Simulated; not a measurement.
## Run report: C2H9NZn, geometry relaxation (part 2 of 2)

C2H9NZn; RKS PBE0-D4/def2-TZVP. The geometry is a transition state displaced along its imaginary mode. The reaction was set up to form Zn1–N5 and C2–H4 and to break Zn1–C2 and H4–N5 (atoms counted from 1 in the order of the input); sticks are drawn by distance alone.

Trajectory as extended XYZ, continued
```
13
Properties=species:S:1:pos:R:3:forces:R:3 step=10 energy=-52121.24692
Zn   -0.7744    0.9275   -0.6116    0.0003   0.0034   0.0001
C     1.5160   -1.1346    1.1694    0.0144  -0.0004   0.0166
C    -1.7393   -0.6008   -1.2803   -0.0031   0.0114  -0.0029
H     1.5142   -0.0437    1.1353    0.0002  -0.0237   0.0030
N     0.2121    2.3008    0.0792    0.0056   0.0081   0.0018
H     0.5542   -1.4945    1.5376    0.0094   0.0065  -0.0062
H     1.6909   -1.5337    0.1695   -0.0018   0.0030   0.0060
H     2.3068   -1.4804    1.8367   -0.0232   0.0147  -0.0203
H    -2.6599   -0.7545   -0.7118   -0.0008  -0.0027   0.0007
H    -1.1357   -1.5072   -1.1978    0.0045  -0.0053   0.0017
H    -2.0124   -0.4652   -2.3293   -0.0007  -0.0032   0.0012
H     0.7476    2.8757   -0.5559   -0.0049  -0.0059   0.0030
H    -0.2204    2.9103    0.7590    0.0000  -0.0059  -0.0046
13
Properties=species:S:1:pos:R:3:forces:R:3 step=11 energy=-52121.24697
Zn   -0.7736    0.9291   -0.6112    0.0004   0.0013   0.0004
C     1.5138   -1.1356    1.1676    0.0061  -0.0005   0.0070
C    -1.7370   -0.6011   -1.2779   -0.0025   0.0050  -0.0026
H     1.5130   -0.0450    1.1356   -0.0007  -0.0094   0.0003
N     0.2126    2.3029    0.0790    0.0035   0.0019   0.0012
H     0.5506   -1.4952    1.5317    0.0037   0.0029  -0.0028
H     1.6918   -1.5330    0.1677   -0.0006   0.0019   0.0029
H     2.3018   -1.4824    1.8367   -0.0093   0.0052  -0.0080
H    -2.6564   -0.7565   -0.7081    0.0001  -0.0014   0.0004
H    -1.1314   -1.5064   -1.1954    0.0023  -0.0011   0.0010
H    -2.0117   -0.4672   -2.3267   -0.0003  -0.0022   0.0013
H     0.7471    2.8778   -0.5569   -0.0012  -0.0018  -0.0002
H    -0.2208    2.9125    0.7579   -0.0015  -0.0018  -0.0008
13
Properties=species:S:1:pos:R:3:forces:R:3 step=12 energy=-52121.24700
Zn   -0.7708    0.9312   -0.6094   -0.0008  -0.0011  -0.0006
C     1.5081   -1.1368    1.1630   -0.0011  -0.0002  -0.0008
C    -1.7313   -0.6024   -1.2723   -0.0019  -0.0015  -0.0016
H     1.5086   -0.0465    1.1343    0.0000   0.0017  -0.0001
N     0.2139    2.3069    0.0789    0.0015  -0.0022   0.0010
H     0.5415   -1.4963    1.5180    0.0002  -0.0004  -0.0001
H     1.6936   -1.5312    0.1634    0.0004  -0.0001   0.0001
H     2.2901   -1.4859    1.8371    0.0007  -0.0010   0.0011
H    -2.6478   -0.7617   -0.6989    0.0011   0.0002   0.0001
H    -1.1213   -1.5050   -1.1912    0.0000   0.0014   0.0000
H    -2.0107   -0.4711   -2.3201    0.0002  -0.0001   0.0012
H     0.7475    2.8812   -0.5582    0.0012   0.0017  -0.0017
H    -0.2215    2.9175    0.7557   -0.0015   0.0017   0.0013
13
Properties=species:S:1:pos:R:3:forces:R:3 step=13 energy=-52121.24700
Zn   -0.7705    0.9320   -0.6094    0.0000  -0.0005  -0.0001
C     1.5068   -1.1373    1.1621   -0.0016   0.0007  -0.0020
C    -1.7303   -0.6026   -1.2708   -0.0007  -0.0024  -0.0005
H     1.5082   -0.0469    1.1354   -0.0005   0.0019  -0.0007
N     0.2143    2.3080    0.0787    0.0000  -0.0021   0.0004
H     0.5382   -1.4969    1.5109   -0.0005  -0.0005   0.0005
H     1.6978   -1.5299    0.1628    0.0006   0.0001   0.0000
H     2.2848   -1.4880    1.8399    0.0022  -0.0023   0.0024
H    -2.6441   -0.7650   -0.6939    0.0009   0.0003   0.0000
H    -1.1176   -1.5037   -1.1930   -0.0008   0.0012  -0.0005
H    -2.0141   -0.4710   -2.3174    0.0000   0.0004   0.0007
H     0.7485    2.8813   -0.5588    0.0009   0.0015  -0.0010
H    -0.2222    2.9197    0.7537   -0.0006   0.0015   0.0007
13
Properties=species:S:1:pos:R:3:forces:R:3 step=14 energy=-52121.24702
Zn   -0.7689    0.9335   -0.6090    0.0014   0.0007   0.0005
C     1.5036   -1.1382    1.1601   -0.0034  -0.0050  -0.0028
C    -1.7282   -0.6032   -1.2668   -0.0014  -0.0070   0.0009
H     1.5051   -0.0477    1.1392   -0.0009   0.0021  -0.0003
N     0.2158    2.3103    0.0780   -0.0040   0.0013   0.0001
H     0.5282   -1.5001    1.4879    0.0067   0.0020  -0.0018
H     1.7145   -1.5253    0.1625   -0.0009   0.0019   0.0069
H     2.2683   -1.4923    1.8515   -0.0015  -0.0009  -0.0015
H    -2.6310   -0.7772   -0.6757    0.0062   0.0011  -0.0042
H    -1.1066   -1.4997   -1.2051   -0.0060   0.0052  -0.0020
H    -2.0302   -0.4668   -2.3077    0.0011   0.0000   0.0052
H     0.7544    2.8789   -0.5602   -0.0003  -0.0003   0.0016
H    -0.2252    2.9275    0.7454    0.0028  -0.0011  -0.0025
13
Properties=species:S:1:pos:R:3:forces:R:3 step=15 energy=-52121.24704
Zn   -0.7688    0.9333   -0.6093    0.0016   0.0005   0.0006
C     1.5036   -1.1381    1.1608   -0.0031  -0.0047  -0.0019
C    -1.7287   -0.6032   -1.2668   -0.0019  -0.0060   0.0006
H     1.5039   -0.0475    1.1415   -0.0013   0.0007  -0.0003
N     0.2161    2.3101    0.0779   -0.0047   0.0025   0.0002
H     0.5268   -1.5017    1.4825    0.0073   0.0027  -0.0019
H     1.7205   -1.5235    0.1637   -0.0008   0.0019   0.0070
H     2.2648   -1.4923    1.8559   -0.0022  -0.0005  -0.0025
H    -2.6267   -0.7820   -0.6698    0.0063   0.0012  -0.0042
H    -1.1044   -1.4983   -1.2133   -0.0054   0.0049  -0.0018
H    -2.0386   -0.4631   -2.3048    0.0013  -0.0002   0.0053
H     0.7581    2.8760   -0.5599   -0.0006  -0.0010   0.0021
H    -0.2266    2.9300    0.7417    0.0034  -0.0020  -0.0032
13
Properties=species:S:1:pos:R:3:forces:R:3 step=16 energy=-52121.24703 accepted=F
Zn   -0.7679    0.9317   -0.6109    0.0018  -0.0002  -0.0005
C     1.5034   -1.1369    1.1651   -0.0025  -0.0077  -0.0013
C    -1.7317   -0.6027   -1.2679   -0.0182  -0.0219  -0.0129
H     1.4955   -0.0461    1.1533   -0.0018  -0.0040  -0.0004
N     0.2170    2.3077    0.0783   -0.0037   0.0221   0.0013
H     0.5225   -1.5108    1.4625    0.0130   0.0058  -0.0037
H     1.7458   -1.5138    0.1705   -0.0025   0.0044   0.0128
H     2.2519   -1.4899    1.8750   -0.0068   0.0016  -0.0076
H    -2.6043   -0.8071   -0.6406    0.0306   0.0038  -0.0233
H    -1.0942   -1.4911   -1.2594   -0.0238   0.0286  -0.0015
H    -2.0834   -0.4422   -2.2907    0.0121  -0.0092   0.0387
H     0.7801    2.8573   -0.5561   -0.0112  -0.0100   0.0145
H    -0.2349    2.9437    0.7210    0.0129  -0.0134  -0.0163
13
Properties=species:S:1:pos:R:3:forces:R:3 step=17 energy=-52121.24698 accepted=F
Zn   -0.7680    0.9325   -0.6097    0.0018   0.0011   0.0003
C     1.5027   -1.1379    1.1621    0.0128   0.0187   0.0099
C    -1.7295   -0.6034   -1.2665    0.0216   0.0354   0.0138
H     1.4990   -0.0471    1.1472   -0.0004  -0.0019   0.0006
N     0.2163    2.3094    0.0782   -0.0041   0.0081   0.0003
H     0.5243   -1.5063    1.4703   -0.0211  -0.0074   0.0073
H     1.7330   -1.5180    0.1670    0.0054  -0.0078  -0.0198
H     2.2566   -1.4920    1.8648    0.0032  -0.0015   0.0022
H    -2.6133   -0.7947   -0.6552   -0.0352  -0.0071   0.0258
H    -1.0993   -1.4935   -1.2353    0.0261  -0.0360   0.0009
H    -2.0598   -0.4537   -2.2954   -0.0126   0.0073  -0.0404
H     0.7696    2.8665   -0.5578   -0.0034  -0.0037   0.0057
H    -0.2315    2.9380    0.7305    0.0059  -0.0051  -0.0067
13
Properties=species:S:1:pos:R:3:forces:R:3 step=18 energy=-52121.24707
Zn   -0.7684    0.9326   -0.6097    0.0013   0.0001   0.0004
C     1.5035   -1.1377    1.1621    0.0006   0.0013   0.0006
C    -1.7293   -0.6031   -1.2674    0.0013   0.0013   0.0005
H     1.5015   -0.0471    1.1443   -0.0004  -0.0004   0.0002
N     0.2160    2.3094    0.0781   -0.0029   0.0006  -0.0012
H     0.5267   -1.5039    1.4799   -0.0007  -0.0001   0.0004
H     1.7247   -1.5212    0.1655    0.0004  -0.0004  -0.0007
H     2.2631   -1.4914    1.8592    0.0001  -0.0003  -0.0002
H    -2.6211   -0.7878   -0.6634   -0.0006  -0.0004   0.0008
H    -1.1025   -1.4968   -1.2251    0.0001  -0.0008  -0.0006
H    -2.0491   -0.4576   -2.3015   -0.0006   0.0003  -0.0007
H     0.7638    2.8710   -0.5585    0.0000  -0.0008   0.0014
H    -0.2288    2.9333    0.7365    0.0015  -0.0004  -0.0009
13
Properties=species:S:1:pos:R:3:forces:R:3 step=19 energy=-52121.24710
Zn   -0.7671    0.9311   -0.6112    0.0011   0.0001  -0.0010
C     1.5020   -1.1366    1.1663    0.0015   0.0005   0.0007
C    -1.7313   -0.6030   -1.2681   -0.0134  -0.0119  -0.0097
H     1.4915   -0.0457    1.1584   -0.0011  -0.0033  -0.0002
N     0.2158    2.3077    0.0790    0.0015   0.0300  -0.0003
H     0.5216   -1.5135    1.4600    0.0024   0.0013  -0.0009
H     1.7475   -1.5092    0.1712   -0.0009   0.0011   0.0029
H     2.2496   -1.4904    1.8763   -0.0026   0.0004  -0.0029
H    -2.5938   -0.8171   -0.6306    0.0220   0.0013  -0.0177
H    -1.0893   -1.4878   -1.2757   -0.0173   0.0198  -0.0003
H    -2.0976   -0.4357   -2.2843    0.0088  -0.0085   0.0288
H     0.7913    2.8484   -0.5522   -0.0181  -0.0140   0.0218
H    -0.2403    2.9517    0.7110    0.0161  -0.0167  -0.0213
13
Properties=species:S:1:pos:R:3:forces:R:3 step=20 energy=-52121.24715
Zn   -0.7675    0.9317   -0.6106    0.0012  -0.0002  -0.0008
C     1.5017   -1.1368    1.1650   -0.0043  -0.0073  -0.0033
C    -1.7304   -0.6032   -1.2674    0.0016   0.0029   0.0027
H     1.4924   -0.0461    1.1566   -0.0011   0.0022   0.0000
N     0.2153    2.3085    0.0797   -0.0013   0.0138  -0.0001
H     0.5220   -1.5124    1.4632    0.0081   0.0032  -0.0027
H     1.7424   -1.5102    0.1689   -0.0020   0.0023   0.0074
H     2.2519   -1.4912    1.8719   -0.0011  -0.0004  -0.0015
H    -2.5973   -0.8130   -0.6358    0.0005  -0.0017   0.0000
H    -1.0907   -1.4887   -1.2665   -0.0007   0.0001   0.0000
H    -2.0889   -0.4403   -2.2861   -0.0013  -0.0008  -0.0019
H     0.7892    2.8503   -0.5515   -0.0074  -0.0066   0.0099
H    -0.2402    2.9512    0.7127    0.0078  -0.0077  -0.0098
13
Properties=species:S:1:pos:R:3:forces:R:3 step=21 energy=-52121.24720
Zn   -0.7670    0.9316   -0.6107    0.0012  -0.0005  -0.0012
C     1.5003   -1.1364    1.1657   -0.0029  -0.0043  -0.0027
C    -1.7303   -0.6034   -1.2669    0.0001   0.0020   0.0020
H     1.4876   -0.0457    1.1623   -0.0010   0.0010   0.0002
N     0.2145    2.3085    0.0809   -0.0008   0.0177   0.0002
H     0.5200   -1.5164    1.4564    0.0053   0.0023  -0.0018
H     1.7481   -1.5046    0.1695   -0.0014   0.0016   0.0051
H     2.2473   -1.4918    1.8755   -0.0005  -0.0005  -0.0010
H    -2.5861   -0.8243   -0.6240    0.0025  -0.0014  -0.0017
H    -1.0850   -1.4848   -1.2834   -0.0022   0.0018  -0.0002
H    -2.1052   -0.4338   -2.2787   -0.0003  -0.0018   0.0009
H     0.8017    2.8401   -0.5469   -0.0098  -0.0079   0.0125
H    -0.2461    2.9607    0.7005    0.0098  -0.0099  -0.0123
13
Properties=species:S:1:pos:R:3:forces:R:3 step=22 energy=-52121.24431 accepted=F
Zn   -0.7639    0.9315   -0.6113   -0.0010  -0.0038  -0.0037
C     1.4909   -1.1345    1.1690   -0.0114   0.0045  -0.0146
C    -1.7280   -0.6047   -1.2635   -0.0889  -0.1151  -0.0407
H     1.4598   -0.0437    1.1953   -0.0028  -0.0243  -0.0017
N     0.2097    2.3099    0.0884    0.0366   0.2477  -0.0074
H     0.5090   -1.5386    1.4209    0.0222   0.0116  -0.0068
H     1.7735   -1.4715    0.1701   -0.0070   0.0095   0.0268
H     2.2235   -1.4967    1.8904   -0.0021  -0.0009  -0.0046
H    -2.5224   -0.8873   -0.5591    0.1378   0.0360  -0.1350
H    -1.0521   -1.4627   -1.3746   -0.1244   0.1313   0.0109
H    -2.1926   -0.4003   -2.2368    0.0745  -0.0535   0.1661
H     0.8731    2.7826   -0.5190   -0.1768  -0.0885   0.1668
H    -0.2806    3.0158    0.6302    0.1434  -0.1544  -0.1560
13
Properties=species:S:1:pos:R:3:forces:R:3 step=23 energy=-52121.24724
Zn   -0.7665    0.9319   -0.6105    0.0007  -0.0008  -0.0009
C     1.4988   -1.1362    1.1653    0.0017   0.0035   0.0011
C    -1.7294   -0.6036   -1.2659    0.0000   0.0028   0.0003
H     1.4838   -0.0455    1.1664   -0.0002  -0.0014   0.0005
N     0.2137    2.3091    0.0823   -0.0019   0.0065  -0.0006
H     0.5192   -1.5192    1.4533   -0.0036  -0.0010   0.0010
H     1.7482   -1.4998    0.1680    0.0009  -0.0009  -0.0030
H     2.2457   -1.4931    1.8742    0.0008  -0.0003   0.0003
H    -2.5803   -0.8296   -0.6184    0.0005  -0.0009   0.0001
H    -1.0816   -1.4829   -1.2892    0.0000  -0.0004  -0.0004
H    -2.1112   -0.4323   -2.2748   -0.0002  -0.0011   0.0009
H     0.8100    2.8334   -0.5426   -0.0034  -0.0028   0.0060
H    -0.2506    2.9676    0.6920    0.0047  -0.0032  -0.0053
13
Properties=species:S:1:pos:R:3:forces:R:3 step=24 energy=-52121.24690 accepted=F
Zn   -0.7629    0.9333   -0.6094   -0.0027  -0.0037   0.0010
C     1.4882   -1.1348    1.1632    0.0046   0.0259  -0.0018
C    -1.7237   -0.6058   -1.2593   -0.0312  -0.0370  -0.0123
H     1.4581   -0.0442    1.1975    0.0012  -0.0272  -0.0009
N     0.2079    2.3133    0.0911    0.0167   0.1341  -0.0055
H     0.5114   -1.5394    1.4296   -0.0090  -0.0016   0.0006
H     1.7526   -1.4650    0.1580    0.0001   0.0017   0.0012
H     2.2329   -1.5030    1.8687    0.0031   0.0013   0.0004
H    -2.5370   -0.8696   -0.5758    0.0421   0.0137  -0.0370
H    -1.0564   -1.4693   -1.3359   -0.0310   0.0347  -0.0007
H    -2.1586   -0.4192   -2.2453    0.0207  -0.0123   0.0491
H     0.8695    2.7863   -0.5137   -0.0986  -0.0454   0.0964
H    -0.2821    3.0171    0.6312    0.0840  -0.0842  -0.0906
13
Properties=species:S:1:pos:R:3:forces:R:3 step=25 energy=-52121.24167 accepted=F
Zn   -0.7599    0.9266   -0.6176   -0.0223   0.1172   0.0587
C     1.4994   -1.1339    1.1656   -0.1126  -0.2099  -0.0643
C    -1.7266   -0.5939   -1.2623   -0.0527  -0.3441  -0.0924
H     1.4814   -0.0464    1.1692    0.0134   0.1018  -0.0034
N     0.1964    2.3124    0.0737    0.1121  -0.0951  -0.0251
H     0.5160   -1.5198    1.4532    0.1280   0.0453  -0.0310
H     1.7481   -1.4994    0.1652   -0.0248   0.0509   0.0915
H     2.2467   -1.4948    1.8721   -0.0039   0.0118   0.0072
H    -2.5757   -0.8353   -0.6161    0.0236   0.0606   0.0101
H    -1.0831   -1.4803   -1.2921   -0.0204   0.0797   0.0142
H    -2.1151   -0.4381   -2.2712   -0.0005   0.0507   0.0001
H     0.8166    2.8286   -0.5274    0.1275   0.0369  -0.1324
H    -0.2443    2.9741    0.6876   -0.1674   0.0941   0.1668
13
Properties=species:S:1:pos:R:3:forces:R:3 step=26 energy=-52121.24727
Zn   -0.7662    0.9325   -0.6105   -0.0033  -0.0040  -0.0024
C     1.4978   -1.1366    1.1649   -0.0003   0.0000  -0.0005
C    -1.7287   -0.6038   -1.2652    0.0013   0.0012   0.0003
H     1.4810   -0.0459    1.1684    0.0002  -0.0002   0.0008
N     0.2117    2.3105    0.0829    0.0017   0.0030   0.0015
H     0.5189   -1.5218    1.4523    0.0001  -0.0001  -0.0002
H     1.7476   -1.4976    0.1666   -0.0002   0.0001   0.0000
H     2.2457   -1.4938    1.8727   -0.0001   0.0003  -0.0002
H    -2.5768   -0.8326   -0.6150    0.0004  -0.0002   0.0006
H    -1.0792   -1.4818   -1.2920    0.0002   0.0001   0.0000
H    -2.1143   -0.4320   -2.2724   -0.0004   0.0003   0.0002
H     0.8169    2.8288   -0.5382    0.0009  -0.0007   0.0004
H    -0.2544    2.9739    0.6856   -0.0005   0.0002  -0.0005
```

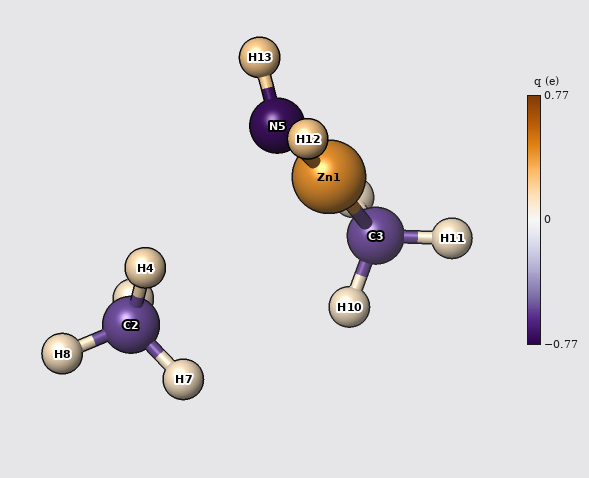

Fig. 1: Mulliken charges, as the colour of each atom (ball-and-stick view, seen at a tilt; atoms are numbered from 1 in the order of the input). By element: Zn +0.45, C −0.59 to −0.57, H +0.13 to +0.23 and N −0.73 e.

The run was set up as follows.

Input file
```yaml
crystal:
  periodic: [false, false, false]
  atoms:
    - {symbol: Zn, position_ang: [-0.438672, 0.301508, -0.344779]}
    - {symbol: C, position_ang: [1.287062, -0.688404, 0.992301]}
    - {symbol: C, position_ang: [-1.778153, -0.749338, -1.316084]}
    - {symbol: H, position_ang: [1.089409, 0.380792, 0.806455]}
    - {symbol: N, position_ang: [0.515621, 1.843179, 0.323442]}
    - {symbol: H, position_ang: [0.550745, -1.302898, 1.556441]}
    - {symbol: H, position_ang: [1.632807, -1.325648, 0.156031]}
    - {symbol: H, position_ang: [2.142472, -0.537148, 1.654246]}
    - {symbol: H, position_ang: [-2.719626, -0.742022, -0.761259]}
    - {symbol: H, position_ang: [-1.501493, -1.783890, -1.509497]}
    - {symbol: H, position_ang: [-1.960166, -0.253133, -2.273578]}
    - {symbol: H, position_ang: [1.083943, 2.404769, -0.294792]}
    - {symbol: H, position_ang: [0.095949, 2.452033, 1.011173]}
basis:
  gaussian: {orbitals: def2-TZVP}
hamiltonian: {xc: pbe0, dispersion: d4}
relax: {f_tol: 0.005, max_steps: 200}
```

Launched with:
```bash
dft run in.yaml --threads 8 --pin off --events-out ev --progress --plain --max-ram 19148MiB
```

Key numbers

```json
{"quantity": "outcome", "value": "converged"}
{"quantity": "total energy", "value": "−52121.2473 eV"}
{"quantity": "mean-field energy", "value": "−52121.0987 eV"}
{"quantity": "dispersion energy", "value": "−0.1486 eV"}
{"quantity": "SCF solution under orbital rotations", "value": "stable"}
{"quantity": "largest force (length of the vector) at the end", "value": "0.006 eV/Å"}
{"quantity": "dipole moment", "value": "0.87 D"}
{"quantity": "hardware", "value": "8 threads of Arm Neoverse V1, 23 GiB of memory available, shared host"}
{"quantity": "wall time", "value": "53 s (CPU time 6.2 min)"}
{"quantity": "peak memory", "value": "0.56 GiB"}
```
